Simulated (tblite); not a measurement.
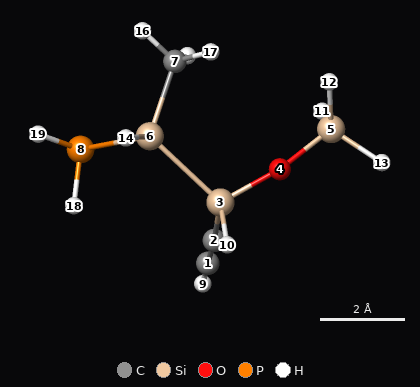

Figure 1. The structure as given in the input (ball-and-stick view, seen at a tilt; atoms are numbered from 1 in the order of the input).

**Frequency calculation, with input and output: C₃H₁₁OPSi₃**

The run: frequency calculation of C₃H₁₁OPSi₃. Method and program: GFN2-xTB harmonic vibrations, gas phase (tblite 0.8.0).

It belongs to a series of runs on one base structure; here: H on Si replaced by ethynyl.

What the program printed
```
mode    cm-1     km/mol
  1     -11.1      0.13
  2       1.4      0.54
  3      42.0      0.46
  4      48.4      1.86
  5      50.8      0.82
  6      64.0      7.98
  7      97.5      1.74
  8     104.0      1.89
  9     122.2      1.15
 10     141.5      2.77
 11     155.4      4.17
 12     185.1      5.59
 13     264.1     28.31
 14     295.6     21.15
 15     374.0     17.17
 16     478.0     18.14
 17     552.0     25.16
 18     587.4    141.11
 19     589.0    173.99
 20     604.8    191.98
 21     607.4     70.53
 22     612.3     33.05
 23     652.3     93.45
 24     672.3     12.76
 25     676.2      0.50
 26     684.1     65.83
 27     685.5     55.75
 28     712.1    207.45
 29     737.3     35.96
 30     775.8    189.65
 31     780.1    277.78
 32     807.3    195.82
 33     818.6     96.97
 34     823.8    328.18
 35    1086.4    724.33
 36    1155.5     13.05
 37    1360.6      8.64
 38    1474.2      0.70
 39    1476.4      1.22
 40    2060.3    286.08
 41    2176.5    301.99
 42    2199.3     30.69
 43    2249.3    336.80
 44    2268.6    325.36
 45    2288.5    168.79
 46    2296.0    116.06
 47    2388.7    159.01
 48    3023.6     23.40
 49    3025.7     15.90
 50    3041.1     19.38
 51    3349.6      0.62
```

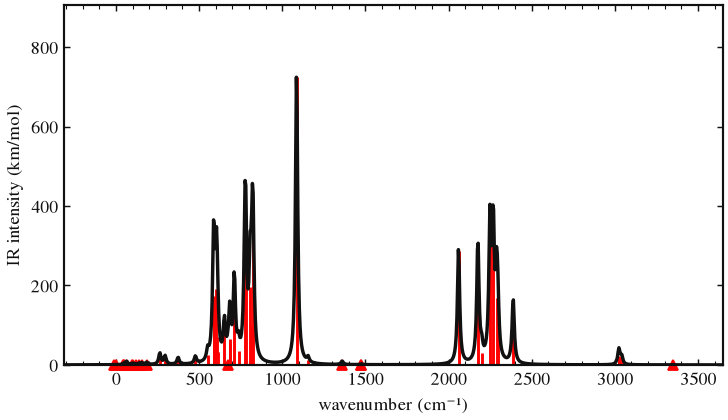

Figure 2. Harmonic infrared spectrum, unscaled: sticks (degenerate modes added up, dark ones marked on the axis) with a Lorentzian envelope of 16 cm⁻¹ full width, scaled to the tallest stick; imaginary modes are drawn at negative wavenumbers. 51 modes from 11i to 3350 cm⁻¹, 1 imaginary beyond 8i (11i cm⁻¹): not a clean minimum; so soft a mode can be a shallow saddle, an incomplete relaxation or noise of the force constants. The strongest line is at 1086 cm⁻¹ (724 km/mol).

This output came from the following input.

The input
```
{"job": {"kind": "ir", "xc": "GFN2-xTB", "basis": "xTB"}, "charge": 0, "multiplicity": 1}
C      0.299069     3.122798    -1.449134
C      0.446317     1.929672    -1.404750
Si     0.569087     0.081185    -1.281341
O      1.862385    -0.309654    -0.375118
Si     2.909048    -0.349762     0.857526
Si    -1.308519    -0.814810    -0.243079
C     -0.988900    -1.348500     1.561951
P     -2.998877     0.680716    -0.123382
H      0.188022     4.168607    -1.496505
H      0.942613    -0.413875    -2.612552
H      2.545913     0.700656     1.805919
H      2.768080    -1.681530     1.446676
H      4.229211    -0.135654     0.272971
H     -1.776940    -2.023388    -0.966870
H     -0.780814    -0.481363     2.184352
H     -1.842458    -1.865301     1.993675
H     -0.130991    -2.011415     1.623715
H     -2.947291     1.014249    -1.465341
H     -3.994762    -0.253379    -0.336174
```

The first line tells a small driver script what to run in tblite; the rest is the geometry in Å.

Launch command:
```bash
OMP_NUM_THREADS=1 python <driver script> task.json out
```

Results in brief

| quantity | value |
| --- | --- |
| outcome | converged |
| total energy | −648.1475 eV |
| zero-point energy | 73.9410 kcal/mol |
| hardware | 1 CPU thread, shared host |
| wall time | 1 s |
| peak memory | 0.18 GiB |

Hardware: one thread of Arm Neoverse V2. The machine was shared with other jobs.
